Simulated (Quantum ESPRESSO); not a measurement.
**Pt (Fm-3m): phonons and their coupling to the electrons**

Aim: phonons of metallic Pt (Fm-3m) and how strongly they couple to the electrons.

Program: Quantum ESPRESSO 7.5. Level of theory: DFT PBE, scalar-relativistic, plane waves, PseudoDojo norm-conserving pseudopotentials. Results are calculated unless marked as measured.

### 1. Starting point

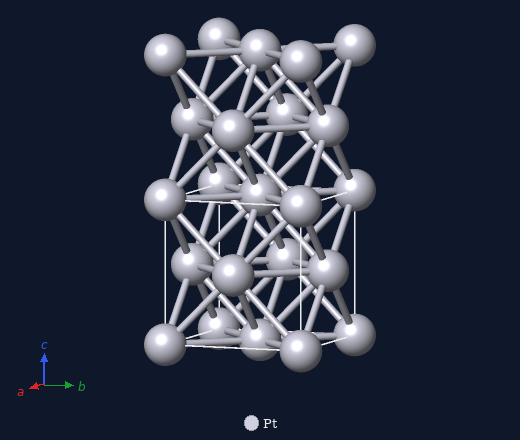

The starting structure, seen slightly off an axis (platinum light grey). 1×1×2 cells are drawn. This picture shows the conventional cell, with its axes. Some periodic images of atoms are drawn too.

### 2. A probe with smearing

A cheap run with smearing and empty bands tells whether the crystal has a gap, which decides between fixed occupations and smearing later on.

File probe.in:

```
&CONTROL
  calculation = 'scf'
  prefix      = 'x'
  outdir      = './tmp'
  pseudo_dir  = './pseudo'
  tprnfor     = .true.
  tstress     = .true.
  verbosity   = 'high'
/
&SYSTEM
  ibrav       = 0
  nat         = 1
  ntyp        = 1
  ecutwfc     = 84.0
  occupations = 'smearing'
  smearing    = 'gaussian'
  degauss     = 0.01
/
&ELECTRONS
  conv_thr         = 1.0d-07
  mixing_beta      = 0.7
  electron_maxstep = 100
/
ATOMIC_SPECIES
 Pt    195.0840  Pt.upf
CELL_PARAMETERS angstrom
     0.000000000    1.960900000    1.960900000
     1.960900000    0.000000000    1.960900000
     1.960900000    1.960900000    0.000000000
ATOMIC_POSITIONS crystal
 Pt     0.000000000   0.000000000   0.000000000
K_POINTS automatic
 8 8 8 0 0 0
```

Launch:

```sh
$ OMP_NUM_THREADS=1 mpirun -n 8 pw.x -nk 8 -in probe.in > probe.out
```

The program printed:

```text
[banners, grids, parts of the stress and lines that vanish by symmetry left out]
Program PWSCF v.7.5
     Message from routine setup:
     using ibrav=0 with symmetry is DISCOURAGED, use correct ibrav instead
[...]
kinetic-energy cutoff     =      84.0000  Ry
     charge density cutoff     =     336.0000  Ry
     scf convergence threshold =      1.0E-07
[...]
Exchange-correlation= PBE
                           (   1   4   3   4   0   0   0)
[...]
48 Sym. Ops., with inversion, found
[...]
(     0          1          0      )
                  (     0          0          1      )
[...]
( -0.0000000  1.0000000  0.0000000 )
                  ( -0.0000000  0.0000000  1.0000000 )
[...]
(     1          0         -1      )
                  (     0          0         -1      )
[...]
(  1.0000000 -0.0000000 -0.0000000 )
                  (  0.0000000 -1.0000000 -0.0000000 )
[...]
(    -1          1          0      )
                  (     0          1         -1      )
[...]
( -1.0000000  0.0000000 -0.0000000 )
                  ( -0.0000000  1.0000000 -0.0000000 )
[...]
number of k points=    29  Gaussian smearing, width (Ry)=  0.0100
[...]
End of self-consistent calculation
[...]
the Fermi energy is    23.5003 ev
!    total energy              =    -261.18325831 Ry
[...]
convergence has been achieved in   6 iterations
[...]
atom    1 type  1   force =     0.00000000    0.00000000    0.00000000
[...]
Total force =     0.000000     Total SCF correction =     0.000000
[...]
total   stress  (Ry/bohr**3)                   (kbar)     P=       89.74
[...]
XML data file, charge density, pseudopotentials, collected wavefunctions

   JOB DONE.
```

Wall time 1.4 s (8 MPI ranks of Arm Neoverse V2, shared host).

Read from the output:

```
volume per atom   : 15.08 Å³
pressure          : 8.974 GPa
gap on the k-mesh : 0 eV
```

No gap opens on this mesh, so smearing is kept; the start stands at 9.0 GPa.

### 3. Relaxation

The relaxation runs at a cutoff a fifth above that of the response, since stress converges more slowly with the basis than frequencies do. Forces and stress are brought to rest with tight thresholds.

File relax.in:

```
&CONTROL
  calculation   = 'vc-relax'
  prefix        = 'x'
  outdir        = './tmp'
  pseudo_dir    = './pseudo'
  tprnfor       = .true.
  tstress       = .true.
  forc_conv_thr = 2.0d-05
  etot_conv_thr = 1.0d-07
  nstep         = 40
/
&SYSTEM
  ibrav       = 0
  nat         = 1
  ntyp        = 1
  ecutwfc     = 101
  occupations = 'smearing'
  smearing    = 'mv'
  degauss     = 0.02
/
&ELECTRONS
  conv_thr         = 1.0d-11
  mixing_beta      = 0.7
  electron_maxstep = 100
/
&IONS
/
&CELL
  press_conv_thr = 0.2
/
ATOMIC_SPECIES
 Pt    195.0840  Pt.upf
CELL_PARAMETERS angstrom
     0.000000000    1.960900000    1.960900000
     1.960900000    0.000000000    1.960900000
     1.960900000    1.960900000    0.000000000
ATOMIC_POSITIONS crystal
 Pt     0.000000000   0.000000000   0.000000000
K_POINTS automatic
 16 16 16 0 0 0
```

Launch:

```sh
$ OMP_NUM_THREADS=1 mpirun -n 8 pw.x -nk 8 -in relax.in > relax.out
```

The program printed:

```text
[banners, grids, parts of the stress and lines that vanish by symmetry left out]
[banner, memory and clock lines left out]
Program PWSCF v.7.5

[...]
kinetic-energy cutoff     =     101.0000  Ry
     charge density cutoff     =     404.0000  Ry
     scf convergence threshold =      1.0E-11
[...]
energy convergence thresh.=      1.0E-07
     force convergence thresh. =      2.0E-05
     press convergence thresh. =      2.0E-01
     Exchange-correlation= PBE
                           (   1   4   3   4   0   0   0)
[...]
48 Sym. Ops., with inversion, found
[...]
number of k points=   145  Marzari-Vanderbilt smearing, width (Ry)=  0.0200
[...]
End of self-consistent calculation
[...]
the Fermi energy is    23.5782 ev
!    total energy              =    -261.18375383 Ry
[...]
convergence has been achieved in   9 iterations
[...]
atom    1 type  1   force =     0.00000000    0.00000000    0.00000000
     Total force =     0.000000     Total SCF correction =     0.000000
[...]
total   stress  (Ry/bohr**3)                   (kbar)     P=       93.69
[...]
number of bfgs steps    =   0
[...]
CELL_PARAMETERS (angstrom)
[...]
ATOMIC_POSITIONS (crystal)
Pt               0.0000000000        0.0000000000        0.0000000000
[...]
New effective cutoffs (rho, wfc):  389.99   97.86
[...]
End of self-consistent calculation
[...]
the Fermi energy is    22.1311 ev
!    total energy              =    -261.18468241 Ry
[...]
convergence has been achieved in   6 iterations
[...]
atom    1 type  1   force =     0.00000000    0.00000000    0.00000000
     Total force =     0.000000     Total SCF correction =     0.000000
[...]
total   stress  (Ry/bohr**3)                   (kbar)     P=      -31.99
[...]
number of bfgs steps    =   1
[...]
CELL_PARAMETERS (angstrom)
[...]
ATOMIC_POSITIONS (crystal)
Pt               0.0000000000        0.0000000000        0.0000000000
[...]
New effective cutoffs (rho, wfc):  393.20   98.66
[...]
End of self-consistent calculation
[...]
the Fermi energy is    22.4991 ev
!    total energy              =    -261.18483685 Ry
[...]
convergence has been achieved in   6 iterations
[...]
atom    1 type  1   force =     0.00000000    0.00000000    0.00000000
     Total force =     0.000000     Total SCF correction =     0.000000
[...]
total   stress  (Ry/bohr**3)                   (kbar)     P=       -2.49
[...]
number of bfgs steps    =   2
[...]
CELL_PARAMETERS (angstrom)
[...]
ATOMIC_POSITIONS (crystal)
Pt               0.0000000000        0.0000000000        0.0000000000
[...]
New effective cutoffs (rho, wfc):  393.47   98.73
[...]
End of self-consistent calculation
[...]
the Fermi energy is    22.5302 ev
!    total energy              =    -261.18483774 Ry
[...]
convergence has been achieved in   5 iterations
[...]
atom    1 type  1   force =     0.00000000    0.00000000    0.00000000
     Total force =     0.000000     Total SCF correction =     0.000000
[...]
total   stress  (Ry/bohr**3)                   (kbar)     P=        0.08
[...]
number of bfgs steps    =   3
[...]
small trust_radius: resetting bfgs history
[...]
CELL_PARAMETERS (angstrom)
[...]
ATOMIC_POSITIONS (crystal)
Pt               0.0000000000        0.0000000000        0.0000000000
[...]
New effective cutoffs (rho, wfc):  393.46   98.73
[...]
End of self-consistent calculation
[...]
the Fermi energy is    22.5290 ev
!    total energy              =    -261.18483774 Ry
[...]
convergence has been achieved in   3 iterations
[...]
atom    1 type  1   force =     0.00000000    0.00000000    0.00000000
     Total force =     0.000000     Total SCF correction =     0.000000
[...]
total   stress  (Ry/bohr**3)                   (kbar)     P=       -0.02
[...]
bfgs converged in   5 scf cycles and   4 bfgs steps
[...]
End of BFGS Geometry Optimization
     Final enthalpy           =    -261.1848377373 Ry
     File ./tmp/x.bfgs deleted, as requested
[...]
CELL_PARAMETERS (angstrom)
[...]
ATOMIC_POSITIONS (crystal)
Pt               0.0000000000        0.0000000000        0.0000000000
[...]
Final scf calculation at the relaxed structure.
[...]
kinetic-energy cutoff     =     101.0000  Ry
     charge density cutoff     =     404.0000  Ry
     scf convergence threshold =      1.0E-13
[...]
press convergence thresh. =      2.0E-01
     Exchange-correlation= PBE
                           (   1   4   3   4   0   0   0)
[...]
48 Sym. Ops., with inversion, found
[...]
number of k points=   145  Marzari-Vanderbilt smearing, width (Ry)=  0.0200
[...]
End of self-consistent calculation
[...]
the Fermi energy is    22.5290 ev
!    total energy              =    -261.18484623 Ry
[...]
convergence has been achieved in   9 iterations
[...]
atom    1 type  1   force =     0.00000000    0.00000000    0.00000000
     Total force =     0.000000     Total SCF correction =     0.000000
[...]
total   stress  (Ry/bohr**3)                   (kbar)     P=       -0.01
[...]
XML data file, charge density, pseudopotentials, collected wavefunctions
```

Wall time 32 s (8 MPI ranks).

Relaxation path:

| step | energy less that of the first step (eV) | largest force (eV/Å) | pressure (GPa) | volume (Å³) |
| --- | --- | --- | --- | --- |
| 1 | 0.0000 | 0.0000 | 9.37 | 15.08 |
| 2 | -0.0126 | 0.0000 | -3.20 | 15.81 |
| 3 | -0.0147 | 0.0000 | -0.25 | 15.62 |
| 4 | -0.0147 | 0.0000 | 0.01 | 15.60 |
| 5 | -0.0147 | 0.0000 | 0.00 | 15.60 |
| 6 | -0.0149 | 0.0000 | 0.00 | 15.60 |

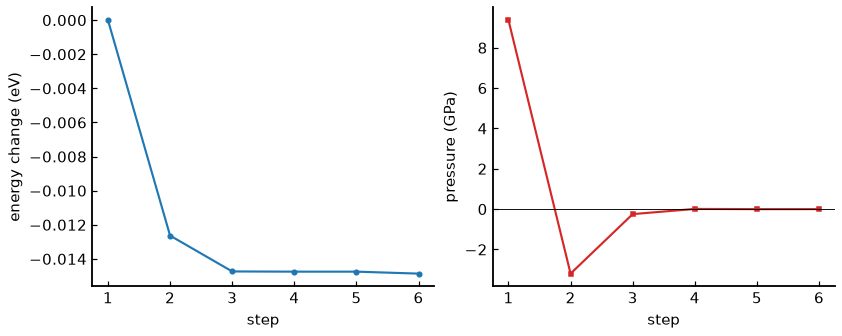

Energy and pressure along the relaxation.

| conventional cell, symmetrised | before | after | change |
| --- | --- | --- | --- |
| a (Å) | 3.922 | 3.967 | +1.1 % |
| b (Å) | 3.922 | 3.967 | +1.1 % |
| c (Å) | 3.922 | 3.967 | +1.1 % |
| volume (Å³/atom) | 15.08 | 15.60 | +3.5 % |

The relaxed structure:

```xyz
1
Lattice="0.0000 1.9833 1.9833 1.9833 0.0000 1.9833 1.9833 1.9833 0.0000" Properties=species:S:1:pos:R:3 pbc="T T T"
Pt    0.0000    0.0000    0.0000
```

The last row of the table of steps is pw.x's closing run on a basis chosen anew for the final cell, so its energy can jump.

This step gave:

```yaml
volume_per_atom: 15.60 Å³
pressure: -0.001 GPa
```

The volume changes by +3.5 % from the cell with which this run began.

### 4. Ground state

The response is built on this ground state, so it is converged far tighter than an energy would need. Smearing stays on, as the first look found no gap above 0.3 eV.

File scf.in:

```
&CONTROL
  calculation = 'scf'
  prefix      = 'x'
  outdir      = './tmp'
  pseudo_dir  = './pseudo'
  tprnfor     = .true.
  tstress     = .true.
/
&SYSTEM
  ibrav       = 0
  nat         = 1
  ntyp        = 1
  ecutwfc     = 84.0
  occupations = 'smearing'
  smearing    = 'mv'
  degauss     = 0.02
/
&ELECTRONS
  conv_thr         = 1.0d-12
  mixing_beta      = 0.7
  electron_maxstep = 100
/
ATOMIC_SPECIES
 Pt    195.0840  Pt.upf
CELL_PARAMETERS angstrom
     0.000000000    1.983330595    1.983330595
     1.983330595    0.000000000    1.983330595
     1.983330595    1.983330595    0.000000000
ATOMIC_POSITIONS crystal
 Pt     0.000000000   0.000000000   0.000000000
K_POINTS automatic
 16 16 16 0 0 0
```

Launch:

```sh
$ OMP_NUM_THREADS=1 mpirun -n 8 pw.x -nk 8 -in scf.in > scf.out
```

The program printed:

```text
[banners, grids, parts of the stress and lines that vanish by symmetry left out]
[banner, memory and clock lines left out]
Program PWSCF v.7.5

[...]
kinetic-energy cutoff     =      84.0000  Ry
     charge density cutoff     =     336.0000  Ry
     scf convergence threshold =      1.0E-12
[...]
Exchange-correlation= PBE
                           (   1   4   3   4   0   0   0)
[...]
48 Sym. Ops., with inversion, found
[...]
number of k points=   145  Marzari-Vanderbilt smearing, width (Ry)=  0.0200
[...]
End of self-consistent calculation
[...]
the Fermi energy is    22.5289 ev
!    total energy              =    -261.18480482 Ry
[...]
convergence has been achieved in   9 iterations
[...]
atom    1 type  1   force =     0.00000000    0.00000000    0.00000000
     Total force =     0.000000     Total SCF correction =     0.000000
[...]
total   stress  (Ry/bohr**3)                   (kbar)     P=       -0.05
[...]
XML data file, charge density, pseudopotentials, collected wavefunctions
```

The job ended after 4.4 s (8 MPI ranks).

Read from the output:

- pressure: -0.005 GPa

The cell stands at -0.005 GPa, close enough for phonons.

### 5. Levels on a dense mesh

The coupling is a sum over pairs of states at the Fermi level and needs a much denser mesh than the density does.

scf_fit.in, as its differences from scf.in of step 4:

```diff
@@ -16,5 +16,6 @@
   degauss     = 0.02
+  la2F        = .true.
 /
 &ELECTRONS
-  conv_thr         = 1.0d-12
+  conv_thr         = 1.0d-10
   mixing_beta      = 0.7
@@ -31,2 +32,2 @@
 K_POINTS automatic
- 16 16 16 0 0 0
+ 48 48 48 0 0 0
```

Launch:

```sh
$ OMP_NUM_THREADS=1 mpirun -n 8 pw.x -nk 8 -in scf_fit.in > scf_fit.out
```

The program printed:

```text
[banners, grids, parts of the stress and lines that vanish by symmetry left out]
[banner, memory and clock lines left out]
Program PWSCF v.7.5

[...]
kinetic-energy cutoff     =      84.0000  Ry
     charge density cutoff     =     336.0000  Ry
     scf convergence threshold =      1.0E-10
[...]
Exchange-correlation= PBE
                           (   1   4   3   4   0   0   0)
[...]
48 Sym. Ops., with inversion, found
[...]
number of k points=  2769  Marzari-Vanderbilt smearing, width (Ry)=  0.0200
[...]
End of self-consistent calculation
[...]
the Fermi energy is    22.5413 ev
!    total energy              =    -261.18484061 Ry
[...]
convergence has been achieved in   8 iterations
[...]
atom    1 type  1   force =     0.00000000    0.00000000    0.00000000
     Total force =     0.000000     Total SCF correction =     0.000000
[...]
total   stress  (Ry/bohr**3)                   (kbar)     P=        0.51
[...]
XML data file, charge density, pseudopotentials, collected wavefunctions
```

Run time: 59 s. Hardware: 8 MPI ranks.

Read from the output:

```yaml
pressure: 0.05100 GPa
```

### 6. Self-consistent run for the response

The run on the dense mesh left its levels for the electron-phonon sums; ph.x needs the ground state on the coarse mesh, so pw.x runs once more in the same folder.

scf.in is that of step 4.

Launch:

```sh
$ OMP_NUM_THREADS=1 mpirun -n 8 pw.x -nk 8 -in scf.in > scf.out
```

The program printed:

```text
[banners, grids, parts of the stress and lines that vanish by symmetry left out]
[banner, memory and clock lines left out]
Program PWSCF v.7.5

[...]
kinetic-energy cutoff     =      84.0000  Ry
     charge density cutoff     =     336.0000  Ry
     scf convergence threshold =      1.0E-12
[...]
Exchange-correlation= PBE
                           (   1   4   3   4   0   0   0)
[...]
48 Sym. Ops., with inversion, found
[...]
number of k points=   145  Marzari-Vanderbilt smearing, width (Ry)=  0.0200
[...]
End of self-consistent calculation
[...]
the Fermi energy is    22.5289 ev
!    total energy              =    -261.18480482 Ry
[...]
convergence has been achieved in   9 iterations
[...]
atom    1 type  1   force =     0.00000000    0.00000000    0.00000000
     Total force =     0.000000     Total SCF correction =     0.000000
[...]
total   stress  (Ry/bohr**3)                   (kbar)     P=       -0.05
[...]
XML data file, charge density, pseudopotentials, collected wavefunctions
```

Elapsed: 4.4 s, on 8 MPI ranks.

Read from the output:

* pressure: -0.005 GPa

[end of part 1 of 3]

[Host names and launcher messages were left out of these logs when they were recorded.]

[Logs are printed without paths, hosts, clocks, repeated set-up lines and the standing remarks that a program may print on its own settings, such as how far it seeks lower states.]

[Hosts, paths, dates, database ids (printed as entryN), source tags and the programs' standing remarks are cut or masked in the printed files.]
